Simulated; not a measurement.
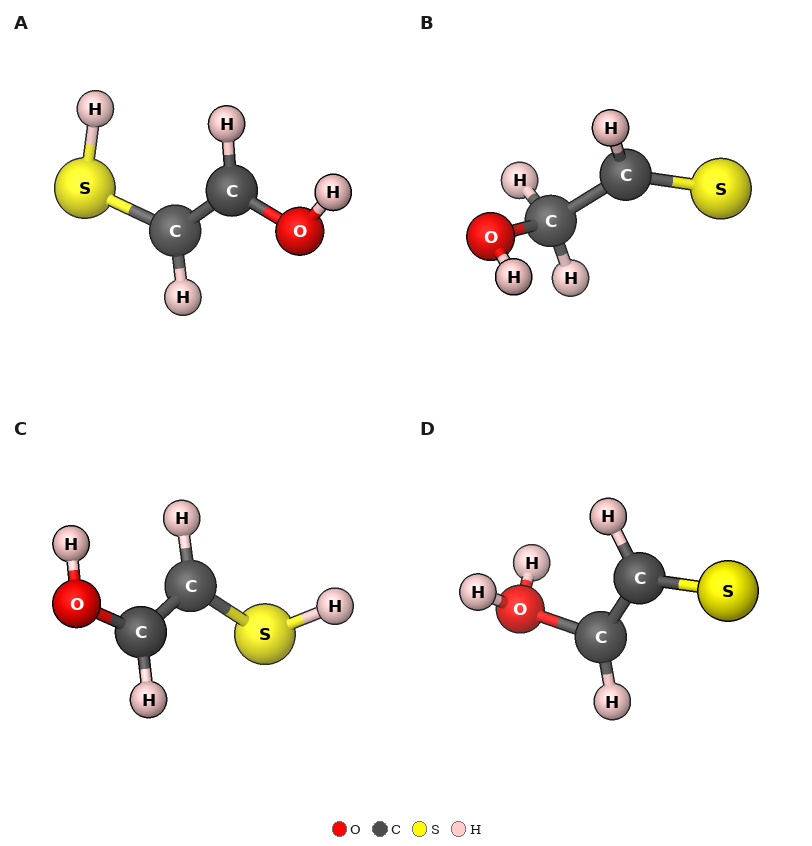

4 stationary structures of one formula. Geometries: PBE0-D4/def2-TZVP. Electronic energies: PBE-D4/def2-TZVPP, without zero-point energy. No frequency run is at hand to confirm each as a minimum. Each is one conformer, not always the lowest.

> Which structure is the most stable?

C is lowest (C1); A lies 0.127 eV above it (Cs), B lies 0.273 eV above it (C1), D lies 2.720 eV above it (Cs).

Timing: 4 timed runs behind this (PBE-D4/def2-TZVPP; inputs of 8 atoms) took 1.9 to 2.8 s of wall time each, on 2 threads of Arm Neoverse V2. The hosts were shared, so the times are rough. The program was a development build.
